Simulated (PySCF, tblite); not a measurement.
# C6H8BrFSi: geometry, infrared bands and NMR shifts

What infrared bands and NMR shifts should C6H8BrFSi (`C#C[C@@H]1C[C@@H](Br)C[Si@@H]1F`) show?

Computed with tblite 0.8.0 and PySCF 2.14.0, with density-fitted response routines of our own, on a single molecule in the gas phase. Atoms are numbered from 0 throughout.

### Step 1. The molecule as given

17 atoms, charge 0, multiplicity 1; geometry from: force field or distance geometry start.

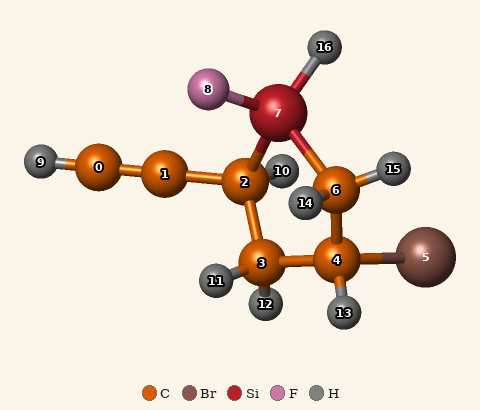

The starting geometry (carbon orange, bromine brown, silicon red, fluorine pink, hydrogen grey), atoms numbered.

### Step 2. Optimising the geometry with GFN2-xTB

Job settings and geometry (Å):

```
{"job": {"kind": "relax", "xc": "GFN2-xTB", "basis": "xTB"}, "charge": 0, "multiplicity": 1}
C      3.379500    -0.058200     0.067000
C      2.189600    -0.202900     0.246600
C      0.764900    -0.412100     0.490700
C      0.030100    -0.878600    -0.808800
C     -1.477700    -0.614000    -0.662900
Br    -2.314300    -1.938700     0.507700
C     -1.705100     0.811000    -0.131500
Si    -0.201700     1.186400     1.007000
F      0.524800     2.490700     0.443500
H      4.410300     0.082700    -0.094900
H      0.607200    -1.146800     1.284300
H      0.405800    -0.337700    -1.671400
H      0.238800    -1.944500    -0.977400
H     -1.984500    -0.751200    -1.630700
H     -1.682700     1.535900    -0.951600
H     -2.654900     0.928100     0.420000
H     -0.537100     1.261800     2.452600
```

Command:

```bash
$ OMP_NUM_THREADS=1 python probes_run.py task.json out
```

The driver reads the jobs from task.json and runs them one after another.

The program printed:

```text
step      E/eV     max force
  0    -747.25160    1.491
  1    -747.27643    3.180
  2    -747.32109    0.853
  3    -747.34231    0.479
  4    -747.35613    0.215
  5    -747.36371    0.233
  6    -747.36931    0.195
  7    -747.37511    0.172
  8    -747.38021    0.157
  9    -747.38403    0.146
 10    -747.38686    0.126
 11    -747.38895    0.100
 12    -747.39045    0.084
 13    -747.39167    0.103
 14    -747.39287    0.111
 15    -747.39400    0.085
 16    -747.39493    0.084
 17    -747.39567    0.073
 18    -747.39640    0.074
 19    -747.39716    0.062
 20    -747.39795    0.075
 21    -747.39879    0.077
 22    -747.39981    0.104
 23    -747.40101    0.124
 24    -747.40205    0.089
 25    -747.40263    0.040
 26    -747.40291    0.036
 27    -747.40318    0.040
 28    -747.40354    0.050
 29    -747.40396    0.054
 30    -747.40435    0.049
 31    -747.40465    0.042
 32    -747.40490    0.041
 33    -747.40515    0.041
 34    -747.40541    0.049
 35    -747.40563    0.038
 36    -747.40580    0.027
 37    -747.40594    0.033
 38    -747.40612    0.035
 39    -747.40636    0.049
 40    -747.40666    0.048
 41    -747.40693    0.034
 42    -747.40712    0.029
 43    -747.40728    0.025
 44    -747.40744    0.026
 45    -747.40763    0.031
 46    -747.40781    0.033
 47    -747.40799    0.027
 48    -747.40816    0.027
 49    -747.40833    0.029
 50    -747.40847    0.025
 51    -747.40859    0.024
 52    -747.40871    0.025
 53    -747.40884    0.024
 54    -747.40895    0.023
 55    -747.40906    0.021
 56    -747.40916    0.023
 57    -747.40928    0.027
 58    -747.40943    0.028
 59    -747.40955    0.027
 60    -747.40966    0.025
 61    -747.40979    0.026
 62    -747.40999    0.036
 63    -747.41026    0.037
 64    -747.41049    0.032
 65    -747.41062    0.022
 66    -747.41068    0.020
 67    -747.41076    0.023
 68    -747.41088    0.026
 69    -747.41104    0.031
 70    -747.41119    0.031
 71    -747.41130    0.028
 72    -747.41141    0.028
 73    -747.41155    0.032
 74    -747.41173    0.027
 75    -747.41188    0.030
 76    -747.41199    0.026
 77    -747.41208    0.018
 78    -747.41216    0.016
 79    -747.41222    0.017
 80    -747.41226    0.012
 81    -747.41228    0.010
```

Along the way: (not every step is listed)

```csv
step,energy from step 0 (eV),largest force (eV/Å)
0,0.0000,1.4914
1,-0.0248,3.1800
2,-0.0695,0.8527
3,-0.0907,0.4789
4,-0.1045,0.2154
5,-0.1121,0.2330
6,-0.1177,0.1954
7,-0.1235,0.1716
8,-0.1286,0.1572
14,-0.1413,0.1109
20,-0.1463,0.0748
26,-0.1513,0.0356
32,-0.1533,0.0414
38,-0.1545,0.0350
44,-0.1558,0.0260
50,-0.1569,0.0248
56,-0.1576,0.0232
62,-0.1584,0.0364
68,-0.1593,0.0257
74,-0.1601,0.0275
76,-0.1604,0.0264
77,-0.1605,0.0182
78,-0.1606,0.0155
79,-0.1606,0.0172
80,-0.1607,0.0116
81,-0.1607,0.0102
```

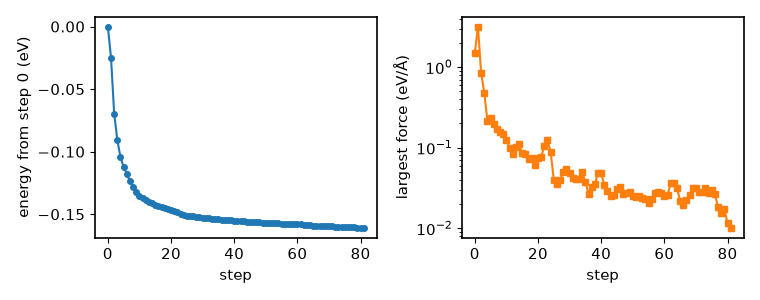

Energy and largest force along the relaxation.

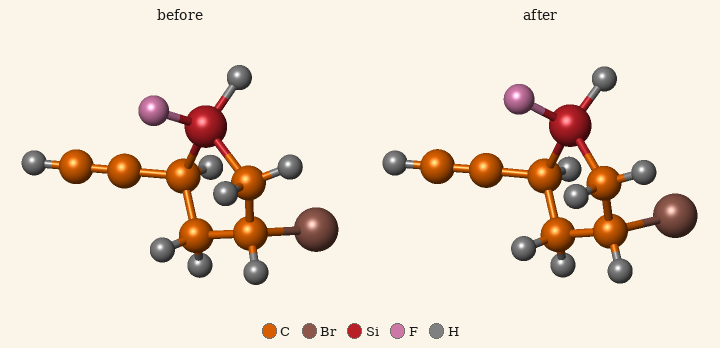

Before and after, at one scale.

Distances of close pairs at the start and the end, largest changes first:

| bond | before (Å) | after (Å) | change (Å) |
| --- | --- | --- | --- |
| Si7–H16 | 1.486 | 1.449 | -0.037 |
| C2–C3 | 1.564 | 1.542 | -0.022 |
| C4–Br5 | 1.956 | 1.977 | +0.021 |
| C6–Si7 | 1.923 | 1.902 | -0.020 |
| Si7–F8 | 1.596 | 1.615 | +0.019 |
| C3–C4 | 1.538 | 1.520 | -0.018 |
| C2–Si7 | 1.938 | 1.920 | -0.018 |
| C1–C2 | 1.461 | 1.443 | -0.017 |

The final coordinates are the input of the step that follows.

### Step 3. Vibrational analysis with GFN2-xTB

Job settings and geometry (Å):

```
{"job": {"kind": "ir", "xc": "GFN2-xTB", "basis": "xTB"}, "charge": 0, "multiplicity": 1}
C      3.295694     0.024113    -0.008713
C      2.143201    -0.192999     0.230266
C      0.745283    -0.445723     0.484303
C      0.013023    -0.912823    -0.790231
C     -1.467527    -0.597432    -0.652833
Br    -2.241439    -1.762904     0.743912
C     -1.623377     0.851698    -0.219205
Si    -0.246831     1.089841     1.072104
F      0.528053     2.471619     0.757058
H      4.309449     0.206415    -0.204333
H      0.681858    -1.236625     1.239270
H      0.397147    -0.358537    -1.651794
H      0.180568    -1.975718    -0.974891
H     -2.026441    -0.838974    -1.559335
H     -1.452415     1.497923    -1.083656
H     -2.632596     1.053193     0.134557
H     -0.610648     1.138966     2.473611
```

The program printed:

```text
mode    cm-1     km/mol
  1      43.4      3.24
  2      76.6      2.13
  3      98.6      2.41
  4     144.3      4.20
  5     161.3      8.72
  6     216.7      4.18
  7     287.2      2.57
  8     304.5     13.48
  9     379.2      1.08
 10     405.2      9.95
 11     455.4     20.34
 12     505.8      8.29
 13     564.5     58.33
 14     600.5     45.48
 15     621.7     70.56
 16     653.0     56.98
 17     664.2     20.11
 18     689.2     11.82
 19     764.5     79.19
 20     779.1     44.66
 21     834.9    295.68
 22     924.0      7.31
 23     956.5     11.41
 24    1008.5      8.66
 25    1056.8     27.58
 26    1076.9      5.65
 27    1115.3      2.70
 28    1138.2      8.51
 29    1193.3     45.91
 30    1201.7     33.27
 31    1228.0     34.75
 32    1264.8      7.44
 33    1278.3      2.05
 34    1313.7      5.89
 35    1464.5     16.65
 36    1483.5      6.18
 37    2289.1     34.43
 38    2396.0    215.84
 39    2926.4     30.35
 40    2954.1     16.47
 41    2959.8     12.29
 42    2967.2     37.98
 43    2986.9     24.87
 44    3016.8     17.25
 45    3402.2      5.68
```

Which atoms move in the most intense modes:

```
cm⁻¹  km/mol                                  atoms
 564    58.3                               H16 71 %
 600    45.5                      H16 48 %, H9 12 %
 622    70.6   H9 38 %, C4 20 %, Si7 11 %, H16 11 %
 653    57.0             H16 34 %, C4 23 %, H9 11 %
 764    79.2   C6 39 %, Si7 20 %, H14 12 %, C4 11 %
 835   295.7                      Si7 42 %, F8 34 %
1193    45.9  H10 45 %, C2 19 %, H13 15 %, H11 13 %
2396   215.8                               H16 97 %
```

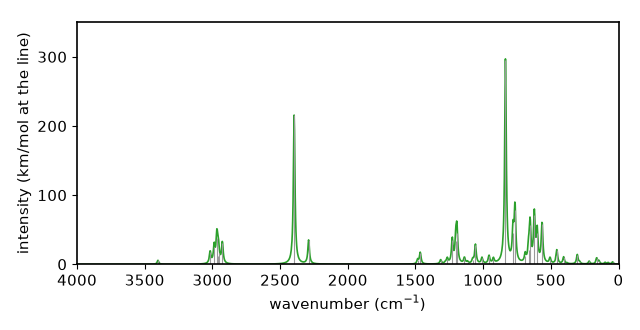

The infrared spectrum from these modes, unscaled. Lines are broadened to a width of 14 cm⁻¹ (Lorentzian).

### Step 4. Nuclear shieldings: PBE0/pcSseg-1

Same as in step 3 but for these lines:

```diff
@@ -1,2 +1,2 @@
-{"job": {"kind": "ir", "xc": "GFN2-xTB", "basis": "xTB"}, "charge": 0, "multiplicity": 1}
+{"job": {"kind": "nmr", "xc": "PBE0", "basis": "pcSseg-1"}, "charge": 0, "multiplicity": 1}
 C      3.295694     0.024113    -0.008713
```

With the program's defaults for keys left out, this is: GIAO PBE0/pcSseg-1 NMR shielding, non-relativistic, gas phase.

The program printed:

```text
coarse grid: 69904 points
cycle   1  E = -3195.7376854693  dE = -5.808e-02  |g| = 9.340e-01  |ddm| = 4.176e+00
cycle   2  E = -3195.6904910883  dE =  4.719e-02  |g| = 9.501e-01  |ddm| = 1.418e+00
cycle   3  E = -3195.8225149207  dE = -1.320e-01  |g| = 2.515e-01  |ddm| = 9.376e-01
cycle   4  E = -3195.8309721766  dE = -8.457e-03  |g| = 7.457e-02  |ddm| = 2.177e-01
cycle   5  E = -3195.8319210477  dE = -9.489e-04  |g| = 3.582e-02  |ddm| = 8.443e-02
cycle   6  E = -3195.8322245527  dE = -3.035e-04  |g| = 7.036e-03  |ddm| = 3.134e-02
cycle   7  E = -3195.8322360729  dE = -1.152e-05  |g| = 1.623e-03  |ddm| = 7.468e-03
cycle   8  E = -3195.8322366813  dE = -6.083e-07  |g| = 6.561e-04  |ddm| = 2.483e-03
final grid: 146832 points
cycle   9  E = -3195.8322957361  dE =  4.022e-08  |g| = 9.754e-04  |ddm| = 3.110e-03
cycle  10  E = -3195.8322953974  dE =  3.387e-07  |g| = 1.518e-03  |ddm| = 2.513e-03
cycle  11  E = -3195.8322959684  dE = -5.710e-07  |g| = 1.078e-04  |ddm| = 1.559e-03
cycle  12  E = -3195.8322959712  dE = -2.739e-09  |g| = 2.778e-05  |ddm| = 1.131e-04
cycle  13  E = -3195.8322959713  dE = -1.769e-10  |g| = 8.212e-06  |ddm| = 2.880e-05
converged SCF energy = -3195.8322959713

GIAO shielding tensors (ppm)
atom      isotropic    diamagn.    paramagn.     s11        s22        s33       span
  0 C      110.721     258.554    -147.834     38.900     41.297    251.965    213.065
  1 C      100.408     253.510    -153.103     -1.190      5.547    296.866    298.056
  2 C      171.269     254.174     -82.905    155.902    173.221    184.684     28.782
  3 C      137.296     246.203    -108.908    117.550    132.797    161.540     43.989
  4 C      119.810     248.097    -128.287     92.981    118.809    147.640     54.658
  5 Br    2095.921    3123.948   -1028.027   1423.173   1943.877   2920.713   1497.539
  6 C      155.935     253.338     -97.404    137.337    143.520    186.947     49.610
  7 Si     321.171     875.190    -554.019    290.382    319.623    353.507     63.125
  8 F      373.689     466.425     -92.737    359.529    368.937    392.600     33.071
  9 H       30.204      34.166      -3.962     24.643     24.906     41.063     16.420
 10 H       28.927      27.758       1.169     22.083     30.840     33.857     11.775
 11 H       29.552      30.632      -1.080     24.870     28.519     35.265     10.395
 12 H       28.822      29.824      -1.002     24.342     28.166     33.957      9.615
 13 H       26.852      30.088      -3.235     21.550     25.664     33.343     11.794
 14 H       30.389      30.233       0.156     26.000     26.777     38.389     12.389
 15 H       29.816      29.329       0.487     24.727     29.178     35.544     10.817
 16 H       26.173      27.021      -0.848     21.819     25.269     31.432      9.613
```

It took 2.8 min on 1 thread of Intel Xeon at 2.50GHz, shared host; peak memory 1.1 GiB.

The references, computed at this level on geometries of the same kind, shield at (ppm): 1H TMS 31.72, 13C TMS 186.9, 29Si TMS 349.2, 19F CFCl3 170.9, 79Br HBr 2622. Their shielding less the atom's gives the shift. The references are single molecules in the gas phase, so shifts against H2O, NH3, PH3, H3PO4 or CFCl3 are not on the usual liquid scales and can be off by tens of ppm.

```
atoms                                                   environment  σ (ppm)  δ (ppm)  δ scaled to CDCl3
   C1                                                 alkyne carbon    100.4     86.5               82.5
   C0                                        terminal alkyne carbon    110.7     76.2               72.5
   C4                                           sp3 CH bonded to Br    119.8     67.1               48.7
   C3                                             sp3 CH2 in a ring    137.3     49.6               46.5
   C6                                          sp3 CH2 bonded to Si    155.9     31.0               28.3
   C2                               propargylic sp3 CH bonded to Si    171.3     15.7               13.4
  H16  hydrogen on a silicon bonded to 2 C, F, in a 5-membered ring    26.17     5.54                  –
  H13                            hydrogen on an sp3 CH bonded to Br    26.85     4.86               4.69
  H12                              hydrogen on an sp3 CH2 in a ring    28.82     2.90               2.83
  H10                 hydrogen on a propargylic sp3 CH bonded to Si    28.93     2.79               2.74
  H11                              hydrogen on an sp3 CH2 in a ring    29.55     2.17               2.15
  H15                           hydrogen on an sp3 CH2 bonded to Si    29.82     1.90               1.90
   H9                          hydrogen on a terminal alkyne carbon    30.20     1.51               1.53
  H14                           hydrogen on an sp3 CH2 bonded to Si    30.39     1.33               1.36
  Br5                                           bromine bonded to C     2096      526                  –
  Si7             silicon bonded to 2 C, F, H, in a 5-membered ring    321.2     28.0                  –
   F8                                         fluorine bonded to Si    373.7   -202.7                  –
```

The scaled column applies a straight-line fit of computed shieldings to shifts measured in CDCl3, with any fitted terms for Cl, Br or S neighbours, and one for carbons that bear F (root-mean-square error 0.16 ppm for H, 1.9 ppm for C).

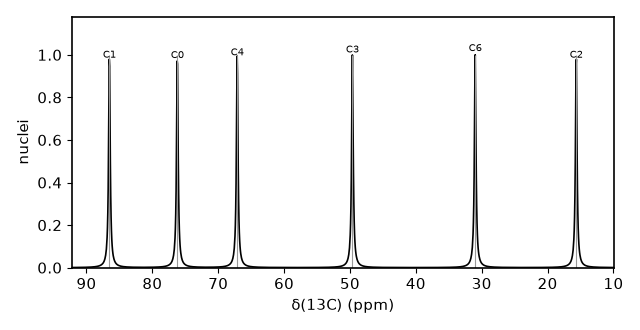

13C lines at the computed shifts, without couplings. Lines are broadened to a width of 0.28 ppm (Lorentzian).

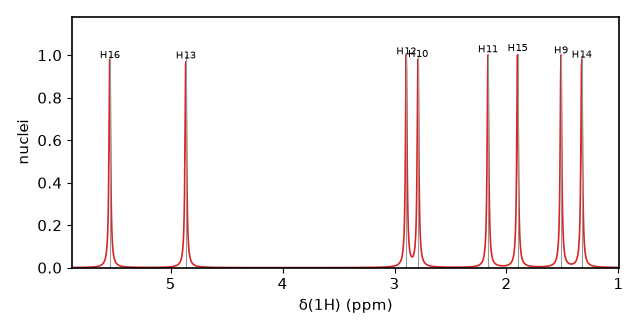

1H lines at the computed shifts, without couplings. Lines are broadened to a width of 0.02 ppm (Lorentzian).

Charges from the same density, by scheme (e):

```
atoms  Mulliken    IAO  Hirshfeld  ESP fit
   C0     -0.42  -0.26      -0.13    -0.46
   C1      0.33  -0.03      -0.05    -0.04
   C2     -0.57  -0.42      -0.11     0.04
   C3     -0.07  -0.25      -0.07    -0.30
   C4     -0.31  -0.11       0.01    -0.29
  Br5     -0.14  -0.10      -0.03    -0.09
   C6     -0.44  -0.57      -0.17    -0.40
  Si7      1.11   1.22       0.45     0.64
   F8     -0.42  -0.53      -0.20    -0.29
```

IAO charges:

C0 -0.26; C1 -0.03; C2 -0.42; C3 -0.25; C4 -0.11; Br5 -0.10; C6 -0.57; Si7 1.22; F8 -0.53; H9 0.20; H10 0.18; H11 0.15; H12 0.16; H13 0.17; H14 0.16; H15 0.17; H16 -0.13

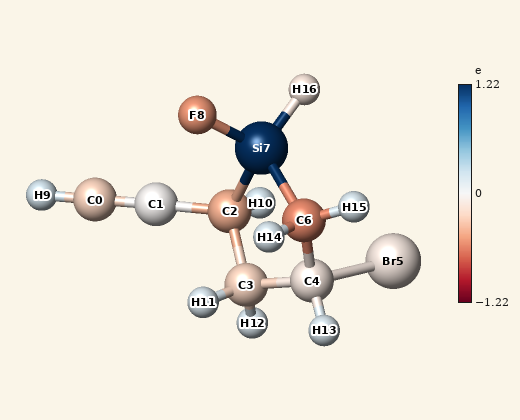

IAO charges, as colours on the atoms.

Mayer bond orders: C0–C1 2.47, C1–C2 1.07, C2–C3 0.98, C3–C4 0.98, C4–Br5 0.99, C4–C6 0.96, C6–Si7 0.89, Si7–F8 0.95, Si7–C2 0.80.

Ring of atoms C2, C3, C4, C6, Si7: NICS(0) -3.9, NICS(1) -4.4, NICS(1)zz -6.2 ppm (means of both faces; NICS(1) differs between them: -6.0 and -2.7).

The two faces differ (NICS(1)zz -11.0 and -1.4 ppm).

Orbitals, density, ELF and potential are computed afterwards from the orbital file.

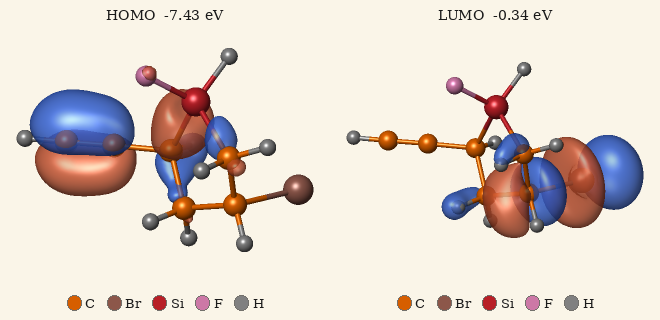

Frontier orbitals at PBE0/pcSseg-1; each surface holds 70 % of the orbital's density, blue and red mark the sign.

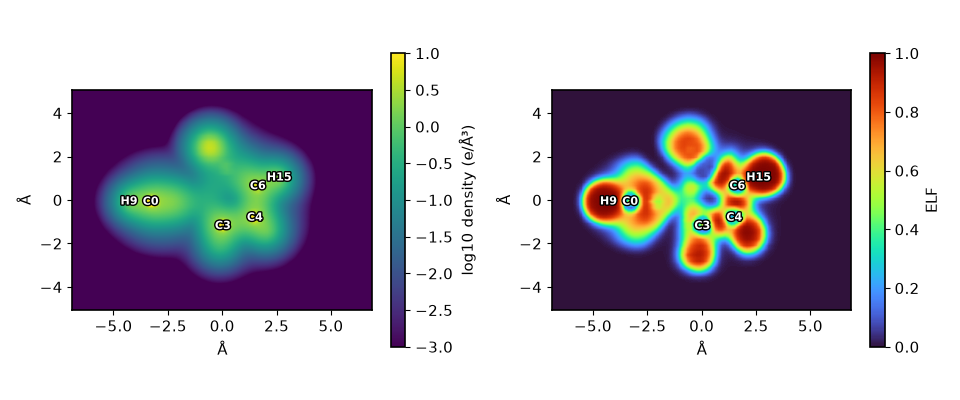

Density (left) and ELF (right) in a plane through or near 6 of the atoms.

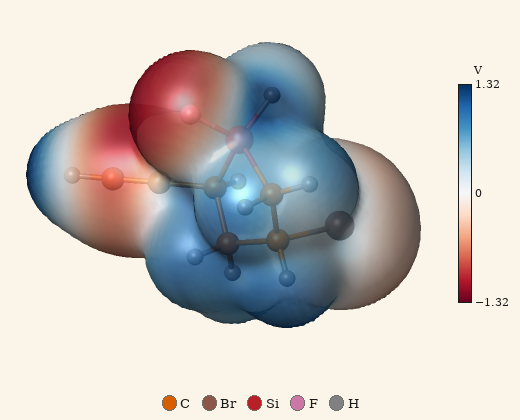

Electrostatic potential on the surface of density 0.002 e/bohr³; red is low, blue high. It runs from -1.13 V near F8 to 1.32 V near H9.

### Step 5. What came out

| quantity | value |
| --- | --- |
| strongest single infrared mode (GFN2-xTB) | 835 cm⁻¹, 296 km/mol |
| zero-point energy (GFN2-xTB) | 75.6 kcal/mol |
| 13C shifts against TMS (PBE0/pcSseg-1) | 86.5, 76.2, 67.1, 49.6, 31.0, 15.7 ppm |
| 1H shifts against TMS (PBE0/pcSseg-1) | 5.54, 4.86, 2.90, 2.79, 2.17, 1.90, 1.51, 1.33 ppm |
| 79Br shifts against HBr (PBE0/pcSseg-1) | 526 ppm |
| 29Si shifts against TMS (PBE0/pcSseg-1) | 28.0 ppm |
| 19F shifts against CFCl3 (PBE0/pcSseg-1) | -202.7 ppm |
| surface potential, least and greatest | -1.13 V and 1.32 V |

In words: Relaxing lowered the energy by 0.161 eV in 81 steps; the close pair that moved most is Si7–H16, from 1.486 to 1.449 Å. No mode is imaginary among the 45: a minimum at this level. The strongest single mode, at 835 cm⁻¹, moves mainly Si7 and F8. GFN2-xTB is a fitted tight-binding method: band positions and strengths are rough. Its intensities can rank the bands wrongly. C4 stands next to heavy halogen, whose spin-orbit shielding this run leaves out, so the computed shift lies too far downfield, most of all for carbon beside Br or I. At PBE0/pcSseg-1: Shielding is most anisotropic at Br5 (span 1498 ppm, paramagnetic term -1028 ppm). At PBE0/pcSseg-1, counted by nearest atom on the grid, the HOMO lies on C0 38 %; C1 26 %, the LUMO on Br5 42 %; C4 31 %. Spin-orbit coupling is left out, which matters for shieldings and couplings at and beside the heavy atoms.
